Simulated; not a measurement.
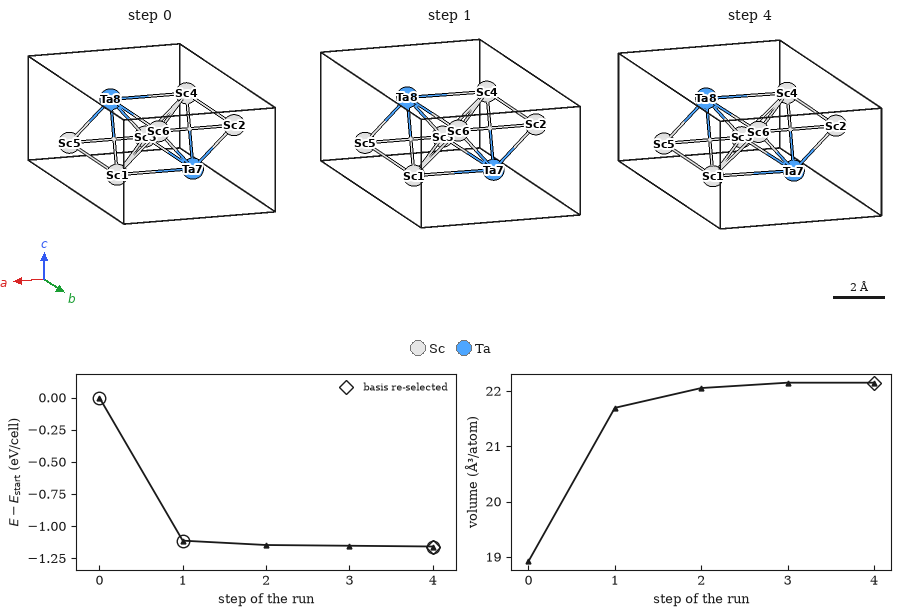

Frames of a relaxation of a crystal of Sc₃Ta (built on the Ni3Sn (D0_19)_194 type) (coarse preliminary run), marked on the history of the run. A ball-and-stick model of the cell of the calculation, seen from a free direction.

Case: Ni3Sn (D0_19) type (P6_3/mmc, No. 194).

Computed with DFT PBE, scalar-relativistic, plane waves, PAW.

Input file:
```yaml
crystal:
  lattice:
    - [6.0159104194, 0.0, 0.0]
    - [-3.0079552097, 5.2099312501, 0.0]
    - [0.0, 0.0, 4.8286963203]
  atoms:
    - { symbol: Sc, position: [0.833, 0.666, 0.25] }
    - { symbol: Sc, position: [0.167, 0.833, 0.75] }
    - { symbol: Sc, position: [0.334, 0.167, 0.25] }
    - { symbol: Sc, position: [0.167, 0.334, 0.75] }
    - { symbol: Sc, position: [0.833, 0.167, 0.25] }
    - { symbol: Sc, position: [0.666, 0.833, 0.75] }
    - { symbol: Ta, position: [0.3333333333, 0.6666666667, 0.25] }
    - { symbol: Ta, position: [0.6666666667, 0.3333333333, 0.75] }
basis:
  ecutwfc: 420
kpoints:
  mp_grid: { grid: [3, 3, 4] }
hamiltonian:
  xc: pbe
scf:
  occupations: { method: gaussian, width: 0.1 }
  lower_state_search: "off"
output:
  forces: true
  stress: true
  eigenvalues: true
relax:
  adjacent_minimum: "off"
  f_tol: 0.04
  max_steps: 70
  cell: { stress_tol: 0.4 }
```

Command:
```bash
dft run input.yaml --threads 1 --pin off --max-ram 2560MiB --backend cpu --events-out ev --progress --plain --runs-dir out
```

> Describe the path.

The largest moves relative to the cell, 0.066 Å, are those of Sc1, Sc2, Sc3, Sc4, Sc5 and Sc6. Sc2 goes along [1 −1 0]. Ta stays in place. The drawn cell changes as follows: a = b 6.016 → 6.399 Å (+6.4 %), c 4.829 → 4.998 Å (+3.5 %); the volume changes by +17.1 %. Some distances before and after: Sc1–Sc3 3.014 → 3.320 Å, Sc1–Ta7 3.008 → 3.200 Å, Sc1–Sc2 2.976 → 3.149 Å, Sc1–Ta8 2.972 → 3.066 Å. The space group stays P6_3/mmc (No. 194). Over 3 accepted moves (4 points after the start) the energy falls by 1.159 eV per cell of the calculation. Largest force component: 0.43 eV/Å at the start, 0.0042 eV/Å at the end. Pressure: 15.05 GPa at the start and −0.08 GPa at the end. The SCF was repeated once at an unchanged geometry on a basis and grid sized afresh for the cell, which shifted the energy by 5.9 meV per cell of the calculation at most. Energy changes below include the shifts from bases selected anew. From step 0 to 1: Sc atoms move most (0.04 Å), volume +14.7 %, energy −1.113 eV per cell of the calculation. From step 1 to 4: Sc atoms move most (0.03 Å), volume +2.1 %, energy −45.6 meV per cell of the calculation.

Time and hardware: the PBE cell relaxation behind this (8 atoms in its input) took 28 s of wall time on one thread of Intel Xeon Platinum 8175M (Skylake/Cascade Lake), with a peak memory of 0.54 GiB. The host was shared, so the time is rough. The program was a development build.
